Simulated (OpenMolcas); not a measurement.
Run report: Si₂H₅O (charge −1), single-point calculation (part 1 of 3)

Si₂H₅O, charge −1, computed with HF/3-21G, RHF (OpenMolcas 26.06).

The geometry is that of the parent species in another charge or spin state. The geometry comes from this level: PBE0-D4/def2-TZVP.

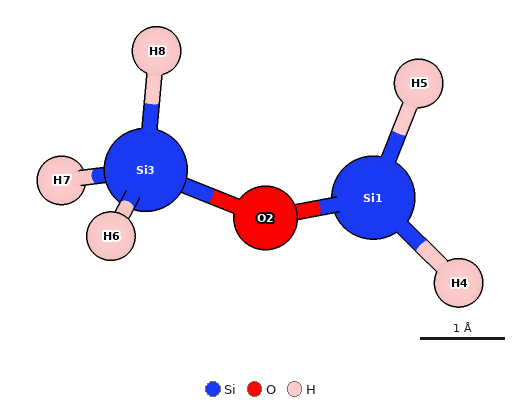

Figure 1. The structure as given in the input (ball-and-stick view, seen at a tilt; atoms are numbered from 1 in the order of the input). Bond lengths as drawn: H–Si 1.48 to 1.49 Å and O–Si 1.64 Å.

The input:
```
* H5OSi2 Hartree-Fock

&GATEWAY
  BasLib=$CurrDir
  Coord=input.xyz
  Basis=3-21G
  Group=NoSym

&SEWARD

&SCF
  Charge=-1
  Thresholds=1e-10 1e-07 1e-07 1e-05
  PrOrbitals=1
```

File input.xyz:
```
8

Si    -1.281200     0.933000    -0.865900
O     -0.352300    -0.279200    -0.276900
Si     0.765000    -0.723000     0.835900
H     -1.902800     0.458100    -2.133600
H     -0.440600     2.142000    -1.118700
H      1.291900    -2.054600     0.453100
H      0.138100    -0.799300     2.180400
H      1.874100     0.266000     0.869800
```

Hardware: 1 thread of Intel Xeon @ 2.90GHz (Ice Lake), 64 GiB of memory available, shared host.

Launched with:
```bash
export MOLCAS_MEM=1860
pymolcas calc.input > calc.log
```

The program's output:
```
--- Start Module: gateway ---

                                              &GATEWAY

                       available to each process: 1.9 GB of memory, 1 thread

 Basis Set     1 Label: SI.3-21G
 Basis set is read from library:.
 basistype.tbl is not found

 Basis Set     2 Label: O.3-21G
 Basis set is read from library:.
 basistype.tbl is not found

 Basis Set     3 Label: SI.3-21G
 Basis set is read from library:.
 basistype.tbl is not found

 Basis Set     4 Label: H.3-21G
 Basis set is read from library:.
 basistype.tbl is not found

++    Symmetry information:
      ---------------------

                    Character Table for C1

                             E
                    a        1  x, y, xy, Rz, z, xz, Ry, yz, Rx, I
--

++    Basis set information:
      ----------------------

      Basis set label: SI.3-21G.........

      Electronic valence basis set:
      ------------------
      Associated Effective Charge  14.000000 au
      Associated Actual Charge     14.000000 au
      Nuclear Model: Point charge

      Shell  nPrim  nBasis  Cartesian Spherical Contaminant
         s       9       4        X
         p       6       3        X

      Basis set label: O.3-21G.........

      Electronic valence basis set:
      ------------------
      Associated Effective Charge   8.000000 au
      Associated Actual Charge      8.000000 au
      Nuclear Model: Point charge

      Shell  nPrim  nBasis  Cartesian Spherical Contaminant
         s       6       3        X
         p       3       2        X

      Basis set label: SI.3-21G.........

      Electronic valence basis set:
      ------------------
      Associated Effective Charge  14.000000 au
      Associated Actual Charge     14.000000 au
      Nuclear Model: Point charge

      Shell  nPrim  nBasis  Cartesian Spherical Contaminant
         s       9       4        X
         p       6       3        X

      Basis set label: H.3-21G.........

      Electronic valence basis set:
      ------------------
      Associated Effective Charge   1.000000 au
      Associated Actual Charge      1.000000 au
      Nuclear Model: Point charge

      Shell  nPrim  nBasis  Cartesian Spherical Contaminant
         s       3       2        X
--

++    Molecular structure info:
      -------------------------

                    ************************************************
                    **** Cartesian Coordinates / bohr, angstrom ****
                    ************************************************

     Center  Label                x              y              z                     x              y              z
        1      SI1             -2.421117       1.763114      -1.636314             -1.281200       0.933000      -0.865900
        2      O2              -0.665751      -0.527612      -0.523265             -0.352300      -0.279200      -0.276900
        3      SI3              1.445640      -1.366272       1.579622              0.765000      -0.723000       0.835900
        4      H4              -3.595771       0.865684      -4.031920             -1.902800       0.458100      -2.133600
        5      H5              -0.832613       4.047793      -2.114037             -0.440600       2.142000      -1.118700
        6      H6               2.441337      -3.882631       0.856235              1.291900      -2.054600       0.453100
        7      H7               0.260971      -1.510458       4.120359              0.138100      -0.799300       2.180400
        8      H8               3.541536       0.502667       1.643684              1.874100       0.266000       0.869800

                    ***************************************
                    *    InterNuclear Distances / bohr    *
                    ***************************************

               1 SI1           2 O2            3 SI3           4 H4            5 H5            6 H6
    1 SI1      0.000000
    2 O2       3.093156        0.000000
    3 SI3      5.923438        3.095716        0.000000
    4 H4       2.814982        4.778802        7.866820        0.000000
    5 H5       2.823353        4.846930        6.938707        4.630242        0.000000
    6 H6       7.856889        4.776314        2.801208        9.104242        9.079257        0.000000
    7 H7       7.144869        4.836119        2.807058        9.326315        8.423644        4.586470
    8 H8       6.921007        4.843387        2.808881        9.126084        6.769163        4.589265

               7 H7            8 H8
    7 H7       0.000000
    8 H8       4.576975        0.000000

                    *******************************************
                    *    InterNuclear Distances / angstrom    *
                    *******************************************

               1 SI1           2 O2            3 SI3           4 H4            5 H5            6 H6
    1 SI1      0.000000
    2 O2       1.636828        0.000000
    3 SI3      3.134548        1.638182        0.000000
    4 H4       1.489624        2.528833        4.162942        0.000000
    5 H5       1.494054        2.564885        3.671806        2.450218        0.000000
    6 H6       4.157687        2.527516        1.482335        4.817757        4.804536        0.000000
    7 H7       3.780902        2.559164        1.485431        4.935273        4.457600        2.427055
    8 H8       3.662439        2.563010        1.486396        4.829315        3.582087        2.428535

               7 H7            8 H8
    7 H7       0.000000
    8 H8       2.422031        0.000000

                    **************************************
                    *    Valence Bond Angles / degree    *
                    **************************************
                          Atom centers                 Phi
                      4 H4       1 SI1      5 H5       110.41
                      6 H6       3 SI3      7 H7       109.73
                      6 H6       3 SI3      8 H8       109.78
                      7 H7       3 SI3      8 H8       109.17
--

            Nuclear Potential Energy            149.81891868 au

--- Stop Module: gateway /rc=_RC_ALL_IS_WELL_ ---

--- Start Module: seward ---

                                              &SEWARD

                       available to each process: 1.9 GB of memory, 1 thread

               SEWARD will generate:
                  Multipole Moment integrals up to order  2
                  Kinetic Energy integrals
                  Nuclear Attraction integrals (point charge)
                  One-Electron Hamiltonian integrals
                  Velocity integrals
                  Orbital angular momentum around ( -0.4690   0.0349  -0.1231 )
                  Velocity quadrupole around ( -0.4690   0.0349  -0.1231 )
                  Two-Electron Repulsion integrals

                   Integrals are discarded if absolute value <: 1.00E-14
                   Integral cutoff threshold is set to       <: 1.00E-16

            Nuclear Potential Energy            149.81891868 au

      Basis set specifications :
      Symmetry species         a
      Basis functions           45

--- Stop Module: seward /rc=_RC_ALL_IS_WELL_ ---

--- Start Module: scf ---

                                                &SCF

                       available to each process: 1.9 GB of memory, 1 thread

++    Input section:
      --------------

      Header of the integral files:

      Cartesian coordinates in angstrom:
      -----------------------------------------------------
      No.  Label        X            Y            Z
      -----------------------------------------------------
       1   SI1       -1.28120000   0.93300000  -0.86590000
       2   O2        -0.35230000  -0.27920000  -0.27690000
       3   SI3        0.76500000  -0.72300000   0.83590000
       4   H4        -1.90280000   0.45810000  -2.13360000
       5   H5        -0.44060000   2.14200000  -1.11870000
       6   H6         1.29190000  -2.05460000   0.45310000
       7   H7         0.13810000  -0.79930000   2.18040000
       8   H8         1.87410000   0.26600000   0.86980000
      -----------------------------------------------------
      Nuclear repulsion energy =  149.81891868
--

++    Orbital specifications:
      -----------------------

      Symmetry species               1
                                     a
      Frozen orbitals                0
      Aufbau                        21
      Start temperature = 0.500
      End temperature   = 0.010
      Temperature Factor= 0.460
      Deleted orbitals               0
      Total number of orbitals      45
      Number of basis functions     45
--

      Molecular charge                          -1.000

++    Optimization specifications:
      ----------------------------

      SCF Algorithm: Conventional
      Minimized density differences are used
      Number of density matrices in core                 5
      Maximum number of NDDO SCF iterations            400
      Maximum number of HF SCF iterations              400
      Threshold for SCF energy change             1.00E-10
      Threshold for density matrix                1.00E-07
      Threshold for Fock matrix                   1.00E-07
      Threshold for linear dependence             1.00E-09
      Threshold at which DIIS is turned on        1.50E-01
      Maximum depth in the DIIS procedure                5
      Maximum depth in the BFGS Hessian update          30
      Threshold at which QNR/C2DIIS is turned on  7.50E-02
      Threshold for Norm(delta) (QNR/C2DIIS)      1.00E-05
      All orbitals punched on: SCFORB
--

      Input vectors read from INPORB
      Orbital file label: *Guess orbitals

++ Convergence information
                                   SCF        iterations: Energy and convergence statistics

Iter     Tot. SCF        One-elec.       Two-elec.     Energy      Max Dij or  Max Fij      DNorm      TNorm      AccCon     Time
         Energy          Energy          Energy        Change      Delta Norm                                                in Sec.
   1  -647.287182398 -1206.541480325   409.435379245   0.00E+00    1.18E-01*   3.37E-01*    9.77E+00   1.27E+02   None         0.
   2  -649.183953058 -1209.074016370   410.071144631  -1.90E+00*   1.72E-01*   1.35E-01*    6.64E+00   1.28E+02   EDIIS        0.
   3  -651.163149838 -1205.471297439   404.489228920  -1.98E+00*   1.86E-01*   1.34E-01*    3.98E+00   1.27E+02   EDIIS        0.
   4  -651.933965399 -1214.932950034   413.180065953  -7.71E-01*   1.88E-01*   1.67E-01*    3.32E+00   1.28E+02   EDIIS        0.
   5  -652.063998163 -1208.275427806   406.392510961  -1.30E-01*   1.10E-01*   1.14E-01*    1.73E+00   1.27E+02   EDIIS        0.
   6  -652.124303333 -1212.327717512   410.384495497  -6.03E-02*   4.32E-02*   6.35E-02*    3.87E-01   1.28E+02   EDIIS        0.
   7  -652.140060847 -1210.352060613   408.393081085  -1.58E-02*   2.47E-02*   3.21E-02*    1.14E-01   1.27E+02   EDIIS        0.
   8  -652.144053821 -1211.347084176   409.384111673  -3.99E-03*   1.10E-02*   1.94E-02*    2.22E-02   1.28E+02   EDIIS        0.

       Fermi aufbau procedure completed!
      nOcc=   21

   9  -652.145108372 -1210.850217116   408.886190062  -1.05E-03*   1.20E-03*   5.22E-03*    6.07E-03   1.27E+02   c2DIIS       0.
  10  -652.145444642 -1211.016539778   409.052176454  -3.36E-04*   6.99E-04*   1.66E-04*    8.39E-04   1.27E+02   QNRc2DIIS    0.
  11  -652.145445709 -1211.013711547   409.049347157  -1.07E-06*   6.88E-04*   1.02E-04*    2.30E-04   1.27E+02   QNRc2DIIS    0.
  12  -652.145445972 -1211.016320031   409.051955378  -2.63E-07*   1.07E-04*   5.43E-05*    1.17E-04   1.27E+02   QNRc2DIIS    0.
  13  -652.145445997 -1211.015107041   409.050742363  -2.54E-08*   2.76E-05*   3.11E-06*    3.81E-05   1.27E+02   QNRc2DIIS    0.
  14  -652.145445998 -1211.015095724   409.050731044  -6.90E-10*   7.36E-06    6.56E-07*    1.58E-05   1.27E+02   QNRc2DIIS    0.
  15  -652.145445998 -1211.015095292   409.050730613  -2.49E-11    1.18E-06    1.54E-07*    1.79E-03   1.27E+02   QNRc2DIIS    0.
  16  -652.145445998 -1211.015092994   409.050728315  -2.73E-12    4.26E-07    4.87E-08     1.98E-02   1.27E+02   QNRc2DIIS    0.

       Convergence after  16 Iterations
--

 *****************************************************************************************************************************
 *                                             SCF/KS-DFT Program, Final results                                             *
 *                                                       Final Results                                                       *
 *****************************************************************************************************************************

::    Total SCF energy                               -652.1454459978
      One-electron energy                           -1211.0150929943
      Two-electron energy                             409.0507283151
      Nuclear repulsion energy                        149.8189186814
      Kinetic energy (interpolated)                   651.5592524501
      Virial theorem                                    1.0008996780
      Total spin, S(S+1)                                0.0000000000
      Total spin, S                                     0.0000000000
      Max non-diagonal density matrix element           0.0000006141
      Max non-diagonal Fock matrix element              0.0000000464

      All orbitals with orbital energies smaller than  E(LUMO)+0.5 are printed

++    Molecular orbitals:
      -------------------

      Title: SCF orbitals

      Molecular orbitals for symmetry species 1: a

          Orbital            1         2         3         4         5         6         7         8         9        10
          Energy          -68.1842  -68.0404  -20.2275   -5.9873   -5.8436   -4.0839   -4.0838   -4.0830   -3.9397   -3.9393
          Occ. No.          2.0000    2.0000    2.0000    2.0000    2.0000    2.0000    2.0000    2.0000    2.0000    2.0000
```

The OpenMolcas run behind this (8 atoms in its input) took 2.2 s (wall time) on one thread of Intel Xeon Platinum 8375C (Ice Lake). The machine was shared, so the time is rough.
